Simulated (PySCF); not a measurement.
**Geometry relaxation of C$_{3}$H$_{10}$OSn**

C$_{3}$H$_{10}$OSn (SnH2Me(OEt)), SMILES [H][Sn]([H])([CH3])[O]CC, computed with PBE0-D3(BJ)/def2-SVP geometry optimisation, gas phase (PySCF 2.14.0).

It belongs to a series of runs on one base structure; here: one ligand: Cl to OEt.

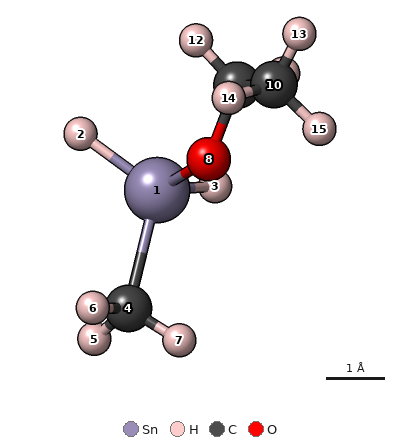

**Figure 1.** The structure as given in the input (ball-and-stick view, seen at a tilt; atoms are numbered from 1 in the order of the input). Sticks mark near contacts. Bond lengths as drawn: C–C 1.55 Å, C–H 1.02 to 1.19 Å, C–O 1.40 Å, C–Sn 2.19 Å, H–Sn 1.60 to 1.68 Å and O–Sn 1.91 Å.

## Input
```
{"job": {"xc": "PBE0", "basis": "def2-SVP", "d3": "d3bj", "grid": 1, "maxiter": 30, "shake": 0.03, "kind": "geom"}, "charge": 0, "multiplicity": 1}
Sn     0.860280     1.328900     0.550100
H      0.863330     1.385070     2.228310
H      2.352690     1.363070    -0.017280
C     -0.413320     2.839840    -0.393890
H     -0.232640     3.824980    -0.157890
H     -1.537760     2.661400    -0.050310
H     -0.443430     2.700970    -1.459720
O     -0.027920    -0.255020    -0.057110
C      0.322780    -1.564390     0.306600
C     -0.651330    -2.545100    -0.393180
H      1.318200    -1.774610    -0.093230
H      0.347730    -1.751830     1.351680
H     -0.444190    -3.534440    -0.240390
H     -1.698890    -2.348550    -0.033220
H     -0.648320    -2.406410    -1.496450
```

The first line tells a small driver script what to run in PySCF; the rest is the geometry in Å.

Machine: 1 CPU thread, shared host.

Command:
```bash
OMP_NUM_THREADS=1 python <driver script> task.json out
```

## Output
```
step   0  E = -409.44969749  max force = 0.071368
step   1  E = -409.47484331  max force = 0.011258
step   2  E = -409.47639571  max force = 0.002777
step   3  E = -409.47663223  max force = 0.001936
step   4  E = -409.47669068  max force = 0.000692
step   5  E = -409.47672010  max force = 0.000688
step   6  E = -409.47672813  max force = 0.000314
optimisation converged
```

## Trajectory as extended XYZ (Å, eV, eV/Å), 7 frames, from step=0 to step=6
```
15
Properties=species:S:1:pos:R:3:forces:R:3 step=0 energy=-11141.69377
Sn    0.8603    1.3289    0.5501   -1.5484   2.2119   0.3181
H     0.8633    1.3851    2.2283   -0.0738  -0.0115   0.6189
H     2.3527    1.3631   -0.0173    2.0169  -0.0304  -0.7821
C    -0.4133    2.8398   -0.3939   -2.9303  -3.2464   1.0981
H    -0.2326    3.8250   -0.1579    0.9145   2.7347   0.6736
H    -1.5378    2.6614   -0.0503    2.1924   0.1056  -0.5103
H    -0.4434    2.7010   -1.4597    0.2478  -0.1327  -0.8754
O    -0.0279   -0.2550   -0.0571   -1.0392  -1.6720  -0.1236
C     0.3228   -1.5644    0.3066   -0.6479  -0.2960  -2.8155
C    -0.6513   -2.5451   -0.3932   -1.2349   3.6699  -0.2799
H     1.3182   -1.7746   -0.0932    0.6166  -0.2664   0.0487
H     0.3477   -1.7518    1.3517   -0.1181  -0.0782   1.6771
H    -0.4442   -3.5344   -0.2404    0.8702  -3.1497   0.8226
H    -1.6989   -2.3485   -0.0332    0.6774  -0.1027  -0.2787
H    -0.6483   -2.4064   -1.4965    0.0567   0.2639   0.4083
15
Properties=species:S:1:pos:R:3:forces:R:3 step=1 energy=-11142.37803
Sn    0.8079    1.3975    0.5235    0.5731  -0.5290   0.0072
H     0.7815    1.4220    2.2605    0.0102  -0.0664  -0.2253
H     2.4631    1.4439   -0.0881   -0.5053  -0.0813   0.2132
C    -0.4341    2.8527   -0.3581   -0.5789   0.1953  -0.1940
H    -0.2010    3.8890   -0.0748    0.1865  -0.0678  -0.0671
H    -1.4642    2.6489   -0.0343   -0.0497  -0.0377   0.0607
H    -0.4209    2.7311   -1.4512    0.1363   0.1187   0.0274
O    -0.0824   -0.2939   -0.1261    0.1977   0.3095   0.1238
C     0.3042   -1.5921    0.2331   -0.0427   0.1395  -0.0803
C    -0.6639   -2.5763   -0.3870   -0.0652   0.0892  -0.1057
H     1.3301   -1.8279   -0.1218    0.0236   0.0272   0.0897
H     0.2966   -1.7244    1.3319    0.1011  -0.0382   0.1206
H    -0.4143   -3.6177   -0.1331    0.0306   0.0052   0.0343
H    -1.6889   -2.3614   -0.0488    0.0013  -0.0290   0.0237
H    -0.6465   -2.4676   -1.4817   -0.0186  -0.0352  -0.0283
15
Properties=species:S:1:pos:R:3:forces:R:3 step=2 energy=-11142.42027
Sn    0.7959    1.3728    0.5143    0.0852   0.0865  -0.1400
H     0.7728    1.3588    2.2342   -0.0088  -0.0179   0.0049
H     2.4234    1.3801   -0.0790   -0.1428  -0.0173   0.0545
C    -0.4516    2.8757   -0.3641   -0.0840  -0.0173   0.0048
H    -0.1689    3.8971   -0.0667    0.0766  -0.0973  -0.0302
H    -1.4857    2.6915   -0.0425   -0.0257  -0.0187   0.0444
H    -0.4189    2.7804   -1.4593    0.0792   0.0390   0.0360
O    -0.0954   -0.2903   -0.1338   -0.0052   0.0291  -0.0013
C     0.3050   -1.5797    0.2318   -0.0197   0.0722  -0.0024
C    -0.6533   -2.5782   -0.3815    0.0468  -0.0691  -0.0036
H     1.3367   -1.8005   -0.1167    0.0062  -0.0079   0.0303
H     0.3114   -1.7068    1.3357    0.0266  -0.0245  -0.0010
H    -0.3796   -3.6132   -0.1145   -0.0235   0.0667  -0.0202
H    -1.6786   -2.3814   -0.0359   -0.0166  -0.0089   0.0279
H    -0.6460   -2.4824   -1.4778    0.0055  -0.0148  -0.0040
15
Properties=species:S:1:pos:R:3:forces:R:3 step=3 energy=-11142.42671
Sn    0.7747    1.3695    0.4984    0.0107   0.0360   0.0421
H     0.7515    1.3344    2.2168   -0.0073  -0.0019   0.0273
H     2.3867    1.3556   -0.0871    0.0714   0.0008  -0.0277
C    -0.4511    2.8862   -0.3601   -0.0601   0.0285  -0.0115
H    -0.1275    3.8898   -0.0498   -0.0013  -0.0200   0.0002
H    -1.4892    2.7196   -0.0380    0.0288   0.0280  -0.0110
H    -0.4015    2.8086   -1.4550   -0.0004   0.0150   0.0036
O    -0.1197   -0.2860   -0.1479   -0.0713  -0.0995  -0.0292
C     0.2981   -1.5672    0.2257    0.0246   0.0291   0.0115
C    -0.6430   -2.5896   -0.3754    0.0215  -0.0264   0.0180
H     1.3337   -1.7743   -0.1200    0.0069  -0.0124  -0.0004
H     0.3148   -1.6888    1.3310   -0.0108  -0.0017  -0.0165
H    -0.3467   -3.6147   -0.0990   -0.0115   0.0297  -0.0124
H    -1.6702   -2.4125   -0.0229   -0.0028  -0.0047   0.0039
H    -0.6434   -2.5070   -1.4728    0.0015  -0.0005   0.0021
15
Properties=species:S:1:pos:R:3:forces:R:3 step=4 energy=-11142.42830
Sn    0.7655    1.3673    0.4926   -0.0336   0.0103   0.0141
H     0.7412    1.3249    2.2129   -0.0053   0.0035  -0.0014
H     2.3802    1.3462   -0.0932    0.0349   0.0055  -0.0165
C    -0.4522    2.9010   -0.3598    0.0261  -0.0210  -0.0003
H    -0.1135    3.8965   -0.0421   -0.0018   0.0058   0.0139
H    -1.4916    2.7468   -0.0393   -0.0011   0.0139  -0.0013
H    -0.3998    2.8332   -1.4548   -0.0090   0.0012  -0.0050
O    -0.1323   -0.2911   -0.1541   -0.0356  -0.0315  -0.0126
C     0.2959   -1.5675    0.2233    0.0330   0.0125   0.0172
C    -0.6369   -2.6009   -0.3713   -0.0015  -0.0019   0.0054
H     1.3329   -1.7693   -0.1219    0.0024  -0.0037  -0.0034
H     0.3145   -1.6857    1.3288   -0.0087   0.0027  -0.0049
H    -0.3311   -3.6212   -0.0915    0.0005   0.0024  -0.0028
H    -1.6651   -2.4326   -0.0167    0.0020  -0.0016  -0.0025
H    -0.6404   -2.5237   -1.4690   -0.0024   0.0020   0.0000
15
Properties=species:S:1:pos:R:3:forces:R:3 step=5 energy=-11142.42910
Sn    0.7526    1.3634    0.4852   -0.0070  -0.0156  -0.0088
H     0.7269    1.3170    2.2054   -0.0019   0.0039  -0.0010
H     2.3703    1.3368   -0.1022   -0.0096   0.0046   0.0008
C    -0.4506    2.9130   -0.3587    0.0354  -0.0171  -0.0042
H    -0.0968    3.9003   -0.0318   -0.0029   0.0125   0.0101
H    -1.4918    2.7732   -0.0390   -0.0089   0.0042   0.0005
H    -0.3983    2.8551   -1.4544   -0.0108  -0.0016  -0.0029
O    -0.1481   -0.2964   -0.1604   -0.0065   0.0203  -0.0017
C     0.2938   -1.5665    0.2218    0.0178  -0.0134   0.0075
C    -0.6296   -2.6117   -0.3666   -0.0052   0.0040  -0.0025
H     1.3324   -1.7606   -0.1239   -0.0025   0.0030  -0.0017
H     0.3142   -1.6801    1.3276   -0.0032   0.0030   0.0028
H    -0.3123   -3.6273   -0.0843    0.0051  -0.0129   0.0019
H    -1.6588   -2.4536   -0.0102    0.0017   0.0018  -0.0012
H    -0.6368   -2.5387   -1.4647   -0.0013   0.0033   0.0004
15
Properties=species:S:1:pos:R:3:forces:R:3 step=6 energy=-11142.42931
Sn    0.7456    1.3610    0.4818   -0.0008  -0.0113  -0.0053
H     0.7199    1.3152    2.2022   -0.0011   0.0027  -0.0036
H     2.3628    1.3321   -0.1069   -0.0085   0.0015   0.0025
C    -0.4488    2.9187   -0.3588    0.0154  -0.0056  -0.0007
H    -0.0885    3.9026   -0.0280   -0.0015   0.0046   0.0025
H    -1.4911    2.7864   -0.0386   -0.0043   0.0004   0.0002
H    -0.3990    2.8645   -1.4548   -0.0049  -0.0012  -0.0007
O    -0.1567   -0.2987   -0.1620   -0.0010   0.0162   0.0030
C     0.2927   -1.5662    0.2218    0.0100  -0.0151   0.0008
C    -0.6253   -2.6176   -0.3644   -0.0032   0.0062  -0.0023
H     1.3320   -1.7549   -0.1250   -0.0017   0.0027   0.0007
H     0.3145   -1.6778    1.3278   -0.0016   0.0026   0.0014
H    -0.3015   -3.6314   -0.0823    0.0037  -0.0056   0.0016
H    -1.6548   -2.4653   -0.0065    0.0003   0.0004  -0.0002
H    -0.6348   -2.5448   -1.4624   -0.0008   0.0017   0.0000
```

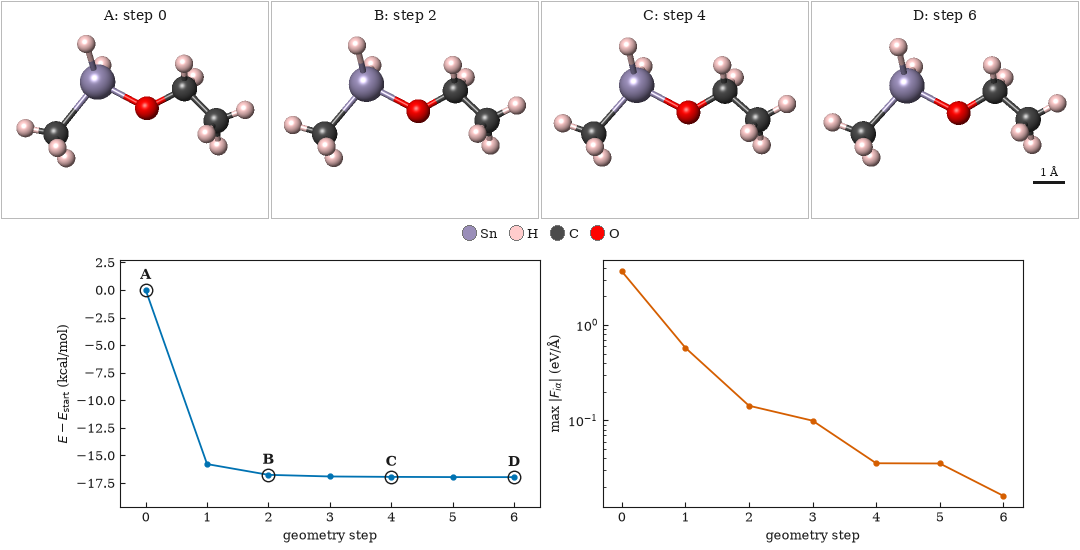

**Figure 2.** Frames of the relaxation (ball-and-stick view, seen at a tilt) above the curves, on which the letters mark them (steps are counted from 0).

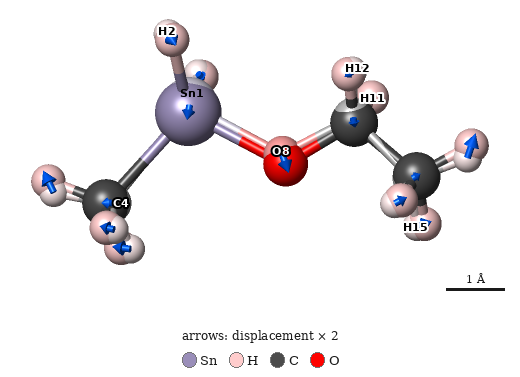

**Figure 3.** Start (faint) and end (solid) with the displacements as blue arrows, magnified 2 times (ball-and-stick view, seen at a tilt). The two geometries are laid on each other by the best rigid fit. The atom that moves furthest after the best rigid fit is H13 (0.23 Å). Largest moves by element: H 0.23 Å, O 0.17 Å, Sn 0.13 Å, C 0.09 Å. Distances before and after: Sn1–H3 1.597 → 1.721 Å, C4–H6 1.189 → 1.098 Å, Sn1–O8 1.915 → 1.996 Å, C10–H13 1.022 → 1.101 Å. Among the angles that change: Sn1–C4–H5 117.4° → 110.6°, H5–C4–H6 104.1° → 109.3°, Sn1–O8–C9 125.0° → 121.3°. After 6 geometry steps the energy has fallen by 17.0 kcal/mol. The largest force component goes from 3.7 to 0.016 eV/Å. (Atoms are counted from 1 in the order of the input.)

## Summary

```json
{"quantity": "outcome", "value": "converged"}
{"quantity": "total energy", "value": "−409.476728 hartree"}
{"quantity": "dipole moment", "value": "1.56 D"}
{"quantity": "point group", "value": "C1"}
{"quantity": "wall time", "value": "57 s"}
{"quantity": "peak memory", "value": "0.54 GiB"}
```

Hardware: one thread of Arm Neoverse V1. The machine was shared with other jobs.
